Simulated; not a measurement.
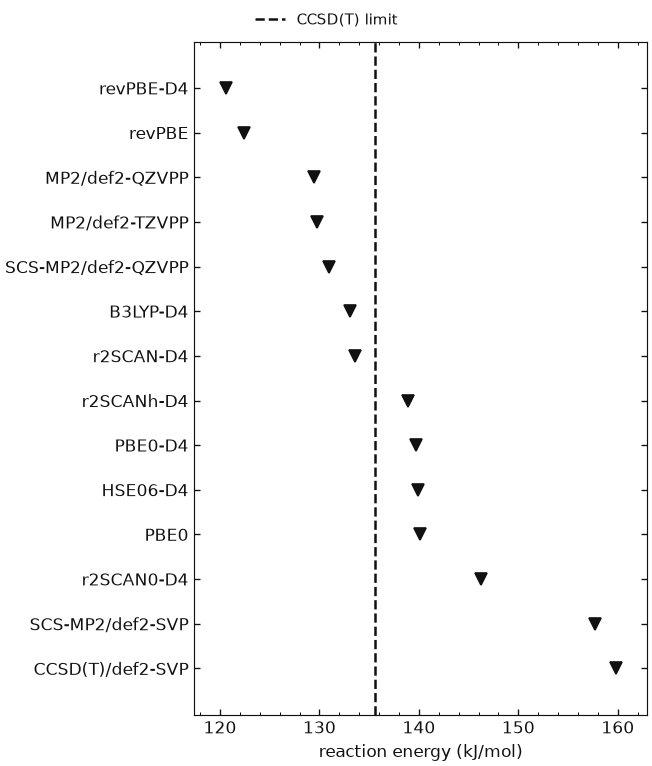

Electronic reaction energy of ZnSiH₃OCl ([SiH3][O][Zn][Cl]) + CH₂F₂O (OC(F)F) → ZnSiH₄O₂ ([OH][Zn][O][SiH3]) + CHClF₂ (FC(F)Cl) (SMILES in brackets) at several levels (functionals in def2-TZVPP unless a basis is named), isolated molecules at PBE0-D4 triple-zeta geometries, minima by their frequencies, no zero-point or thermal terms. The line is frozen-core CCSD(T) at the basis limit (MP2 extrapolated from triple and quadruple zeta, plus CCSD(T) less MP2 in a smaller set). Choice of cores on heavy atoms: Zn/Cu 3s3p. No dispersion term is added to revPBE and PBE0. The distance of MP2/def2-QZVPP, MP2/def2-TZVPP, SCS-MP2/def2-QZVPP, SCS-MP2/def2-SVP and CCSD(T)/def2-SVP to the limit includes basis error.

Which level comes closest to the line (CCSD(T) limit), and which misses most?

Answer. Closest r2SCAN-D4 (133.6 kJ/mol), against 135.6 kJ/mol; farthest CCSD(T)/def2-SVP (159.8 kJ/mol).

What range do the values span, the line included?

Answer. From 120.6 kJ/mol (revPBE-D4) to 159.8 kJ/mol (CCSD(T)/def2-SVP).

Known limits of this run: no scalar relativity up to krypton; one conformer of each flexible molecule.
